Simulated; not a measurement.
BH2ClF: several calculations on one system

**1. Relaxation**

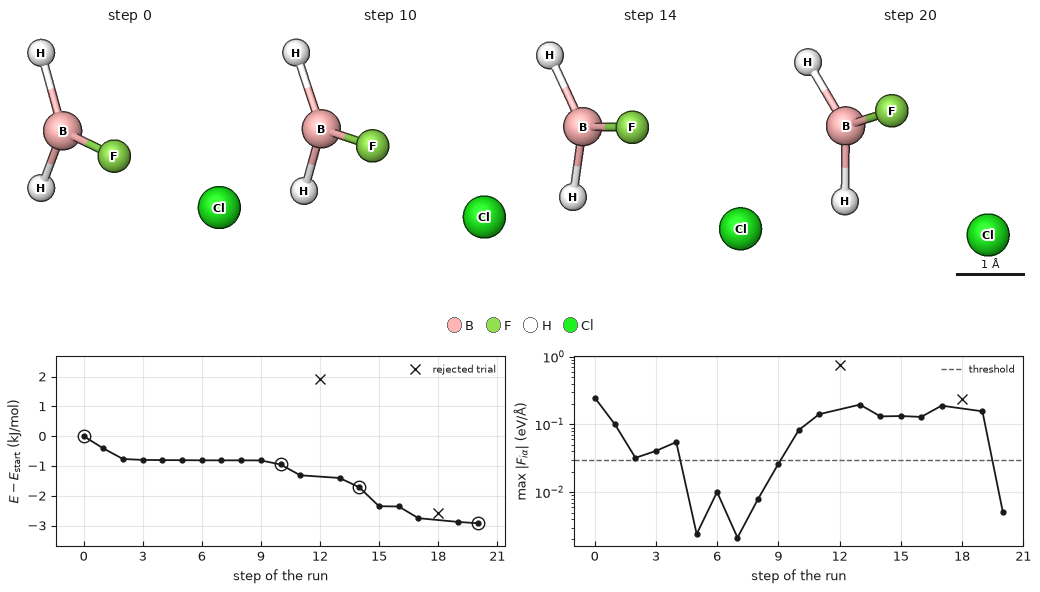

Frames of a relaxation of BH2ClF (multiplicity 2), marked on the history of the run. A ball-and-stick model, seen from a free direction.

The run was meant to prepare an end point of a later path (reaction) calculation, from a guessed geometry; whether the relaxed structure still is that end point isn't judged here.

These are results of UKS PBE0-D4/cc-pVDZ, not measurements.

Input file:
```yaml
crystal:
  periodic: [false, false, false]
  atoms:
    - { symbol: B, position_ang: [-1.0e-06, 4.0e-06, -0.102586] }
    - { symbol: F, position_ang: [-5.0e-06, 3.0e-06, 1.2272] }
    - { symbol: H, position_ang: [1.073823, -3.0e-06, -0.652671] }
    - { symbol: H, position_ang: [-1.073822, -3.0e-06, -0.652677] }
    - { symbol: Cl, position_ang: [4.0e-06, -2.0e-06, 3.930734] }
magnetization:
  spin_polarized: true
  initial_magnetization: 1
basis:
  gaussian: { orbitals: cc-pVDZ }
hamiltonian:
  xc: pbe0
  dispersion: d4
relax:
  f_tol: 0.03
  max_steps: 50
```

Run as
```bash
dft run input.yaml --threads 2 --pin off --max-ram 3072MiB --backend cpu --events-out ev --progress --plain --runs-dir out
```

Question: Describe the path.

Answer: Over 18 accepted moves (20 points after the start) the energy falls by 2.92 kJ/mol. The largest force component goes from 0.25 to 0.0051 eV/Å. The line search rejected the trial steps at points 12, 18 of the run, counted from 0. The forces were under the threshold at step 5 (counted from 0), but the run went on from there. The largest move after the best rigid fit is that of F2, 0.71 Å. Largest moves by element: F 0.71 Å, H 0.61 Å, Cl 0.60 Å, B 0.13 Å. Near-neighbour distances that change, for instance: B1–F2 1.330 → 1.337 Å. The run took 30 s on 2 threads of INTEL(R) XEON(R) PLATINUM 8581C CPU @ 2.10GHz (Emerald Rapids) (shared host), peak memory 0.16 GiB. From step 0 to 10: Cl5 moves most (0.17 Å), energy −0.95 kJ/mol. From step 10 to 14: F2 moves most (0.29 Å), energy −0.77 kJ/mol. From step 14 to 20: Cl5 moves most (0.37 Å), energy −1.20 kJ/mol.

| step | E − E(0), kJ/mol | largest force component, eV/Å | note |
| --- | --- | --- | --- |
| 0 | 0.00 | 0.2498 |  |
| 1 | -0.41 | 0.0998 |  |
| 2 | -0.77 | 0.0321 |  |
| 3 | -0.80 | 0.0406 |  |
| 4 | -0.80 | 0.0548 |  |
| 5 | -0.81 | 0.0024 |  |
| 6 | -0.81 | 0.0100 |  |
| 7 | -0.81 | 0.0021 |  |
| 8 | -0.81 | 0.0079 |  |
| 9 | -0.81 | 0.0261 |  |
| 10 | -0.95 | 0.0823 |  |
| 11 | -1.31 | 0.1416 |  |
| 12 | 1.92 | 0.7672 | rejected |
| 13 | -1.40 | 0.1961 |  |
| 14 | -1.72 | 0.1314 |  |
| 15 | -2.35 | 0.1330 |  |
| 16 | -2.36 | 0.1292 |  |
| 17 | -2.75 | 0.1894 |  |
| 18 | -2.58 | 0.2355 | rejected |
| 19 | -2.88 | 0.1561 |  |
| 20 | -2.92 | 0.0051 |  |

Limits of the set-up: the start holds two separate molecules, 2.7 Å apart at their closest, whose relative position is a soft coordinate.

**2. Relaxation**

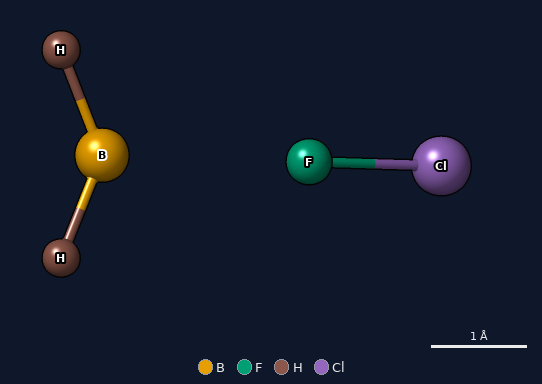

BH₂ClF (multiplicity 2), before the relaxation. A ball-and-stick model, seen at a tilt.

The run was meant to prepare an end point of a later path (reaction) calculation, from a guessed geometry; whether the relaxed structure still is that end point isn't judged here.

Method: UKS PBE0-D4/cc-pVDZ.

Input
```yaml
crystal:
  periodic: [false, false, false]
  atoms:
    - { symbol: B, position_ang: [-8.0e-06, 7.8e-05, -0.380705] }
    - { symbol: F, position_ang: [7.1e-05, -0.000305, 2.138391] }
    - { symbol: H, position_ang: [1.097327, 1.8e-05, -0.877543] }
    - { symbol: H, position_ang: [-1.097344, 1.8e-05, -0.877541] }
    - { symbol: Cl, position_ang: [-4.6e-05, 0.00019, 3.747398] }
magnetization:
  spin_polarized: true
  initial_magnetization: 1
basis:
  gaussian: { orbitals: cc-pVDZ }
hamiltonian:
  xc: pbe0
  dispersion: d4
relax:
  f_tol: 0.03
  max_steps: 50
```

Run as
```bash
dft run input.yaml --threads 2 --pin off --max-ram 3072MiB --backend cpu --events-out ev --progress --plain --runs-dir out
```

Q: Where does the relaxation end?

A: After 8 geometry steps the energy has fallen by 113.7 kcal/mol. Largest force component: 3.2 eV/Å at the start, 0.024 eV/Å at the end. The atom that moves furthest after the best rigid fit is F2 (0.95 Å). Largest moves by element: F 0.95 Å, Cl 0.35 Å, B 0.24 Å, H 0.18 Å. Among the contacts that change: F2–Cl5 1.609 → 2.904 Å, B1–F2 2.519 → 1.334 Å. New bonds form, among them: B1–F2 (2.52 → 1.33 Å). Bonds break, among them: F2–Cl5 (1.61 → 2.90 Å). Bond angles that change, for instance: H3–B1–H4 131.3° → 125.4°. Cost: 11 s on 2 threads of INTEL(R) XEON(R) PLATINUM 8581C CPU @ 2.10GHz (Emerald Rapids), with other jobs on the host, peak memory 0.16 GiB.

History of the run:

| step | E − E(0), kcal/mol | largest force component, eV/Å |
| --- | --- | --- |
| 0 | 0.00 | 3.2348 |
| 1 | -2.57 | 2.5841 |
| 2 | -14.57 | 3.6690 |
| 3 | -42.76 | 6.4861 |
| 4 | -80.76 | 6.2188 |
| 5 | -110.87 | 1.9257 |
| 6 | -113.16 | 1.3341 |
| 7 | -113.51 | 0.7992 |
| 8 | -113.71 | 0.0244 |

Final geometry:

```xyz
5

B    -0.0001    0.0015   -0.1428
F    -0.0006    0.0038    1.1916
H     1.0729   -0.0014   -0.6966
H    -1.0728   -0.0014   -0.6973
Cl    0.0006   -0.0025    4.0952
```

After the run, drawn alike:

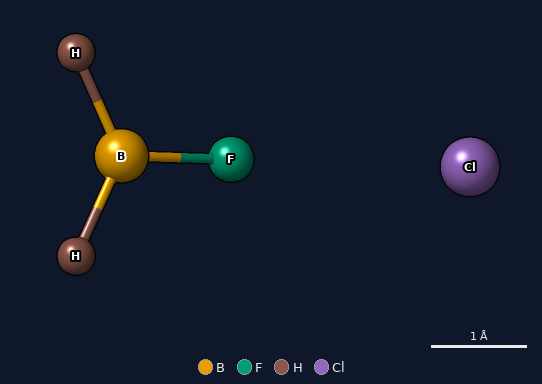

Limits of the set-up: the start holds two separate molecules, 2.5 Å apart at their closest, whose relative position is a soft coordinate.

**3. Path**

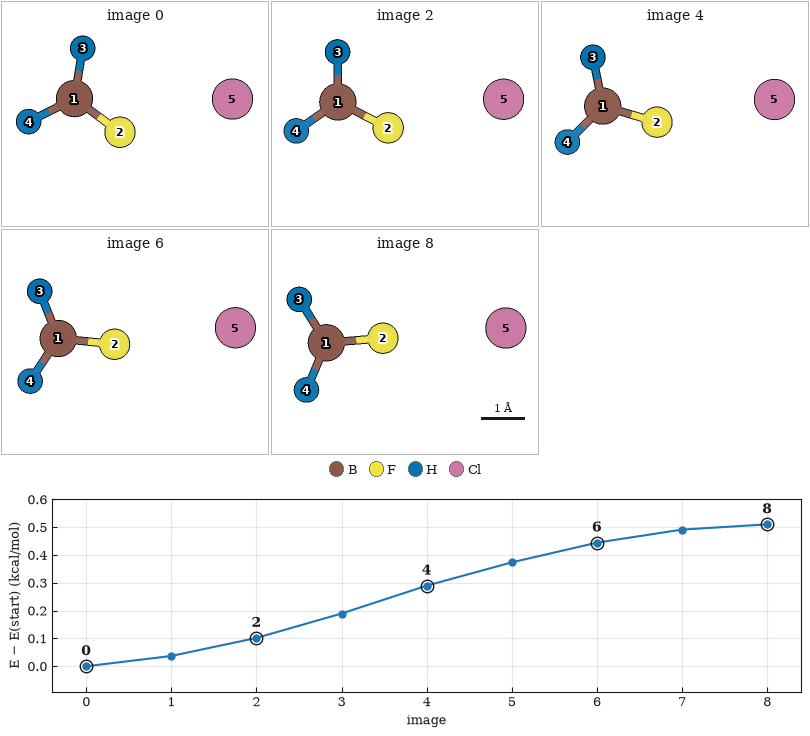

A search for the minimum-energy path of BH2ClF (multiplicity 2), made up at the start of BH₂F and Cl by the nudged elastic band. Images are numbered from 0 (start) to 8 (end). The picture is a ball-and-stick view, seen face on.

Theory: UKS PBE0-D4/cc-pVDZ.

Input file:
```yaml
crystal:
  periodic: [false, false, false]
  atoms:
    - { symbol: B, position_ang: [-0.106465, 0.000419, -0.023785] }
    - { symbol: F, position_ang: [-0.697229, 0.0771, 1.172701] }
    - { symbol: H, position_ang: [1.092402, -0.126868, -0.048554] }
    - { symbol: H, position_ang: [-0.828492, 0.065497, -0.988721] }
    - { symbol: Cl, position_ang: [0.539784, -0.016149, 3.63836] }
magnetization:
  spin_polarized: true
  initial_magnetization: 1
basis:
  gaussian: { orbitals: cc-pVDZ }
hamiltonian:
  xc: pbe0
  dispersion: d4
neb:
  order_check: false
  images: 7
  f_tol: 0.05
  max_iterations: 60
  final_atoms:
    - { symbol: B, position_ang: [-0.01151529, -0.00979312, -0.14271644] }
    - { symbol: F, position_ang: [0.00551248, 0.0094025, 1.19147437] }
    - { symbol: H, position_ang: [1.04813812, -0.13162054, -0.70870136] }
    - { symbol: H, position_ang: [-1.08569109, 0.09232732, -0.68469651] }
    - { symbol: Cl, position_ang: [0.04355578, 0.03968285, 4.09464095] }
  initial_path:
    images:
      - { positions_ang: [[-0.106465, 0.000419, -0.023785], [-0.697229, 0.0771, 1.172701], [1.092402, -0.126868, -0.048554], [-0.828492, 0.065497, -0.988721], [0.539784, -0.016149, 3.63836]] }
      - { positions_ang: [[-0.07454679, -0.00283012, -0.01773735], [-0.52871856, 0.06126274, 1.27191499], [1.08487249, -0.12805084, -0.17728164], [-0.86792361, 0.07074485, -0.89781098], [0.38631647, -0.00112763, 3.57091599]] }
      - { positions_ang: [[-0.04262857, -0.00607925, -0.01168969], [-0.36020813, 0.04542549, 1.37112897], [1.07734298, -0.12923367, -0.30600928], [-0.90735523, 0.07599269, -0.80690097], [0.23284894, 0.01389374, 3.50347197]] }
      - { positions_ang: [[-0.01071036, -0.00932837, -0.00564204], [-0.19169769, 0.02958823, 1.47034296], [1.06981348, -0.13041651, -0.43473692], [-0.94678684, 0.08124054, -0.71599095], [0.07938141, 0.02891511, 3.43602796]] }
      - { positions_ang: [[0.02120786, -0.01257749, 0.00040562], [-0.02318726, 0.01375097, 1.56955694], [1.06228397, -0.13159934, -0.56346456], [-0.98621845, 0.08648839, -0.62508094], [-0.07408612, 0.04393648, 3.36858394]] }
      - { positions_ang: [[0.01302707, -0.0118814, -0.0353749], [-0.01601232, 0.01266385, 1.4750363], [1.05874751, -0.13160464, -0.59977376], [-1.01108661, 0.08794812, -0.63998483], [-0.04467564, 0.04287307, 3.55009819]] }
      - { positions_ang: [[0.00484628, -0.01118531, -0.07115541], [-0.00883739, 0.01157674, 1.38051566], [1.05521104, -0.13160994, -0.63608296], [-1.03595477, 0.08940785, -0.65488873], [-0.01526517, 0.04180966, 3.73161244]] }
      - { positions_ang: [[-0.0033345, -0.01048921, -0.10693593], [-0.00166246, 0.01048962, 1.28599502], [1.05167458, -0.13161524, -0.67239216], [-1.06082293, 0.09086758, -0.66979262], [0.01414531, 0.04074625, 3.91312669]] }
      - { positions_ang: [[-0.01151529, -0.00979312, -0.14271644], [0.00551248, 0.0094025, 1.19147437], [1.04813812, -0.13162054, -0.70870136], [-1.08569109, 0.09232732, -0.68469651], [0.04355578, 0.03968285, 4.09464095]] }
```

Run as
```bash
dft run input.yaml --threads 2 --pin off --max-ram 3072MiB --backend cpu --events-out ev --progress --plain --runs-dir out
```

> What happens along the path, and what is the barrier?

No bond forms or breaks between the ends. No barrier shows: the energy is highest at the end, and the end lies 0.51 kcal/mol above the start. The band converged in 16 iterations. The largest component of the band force went from 11 to 0.048 eV/Å.

Limits of the set-up: the start holds two separate molecules, 2.8 Å apart at their closest, whose relative position is a soft coordinate.
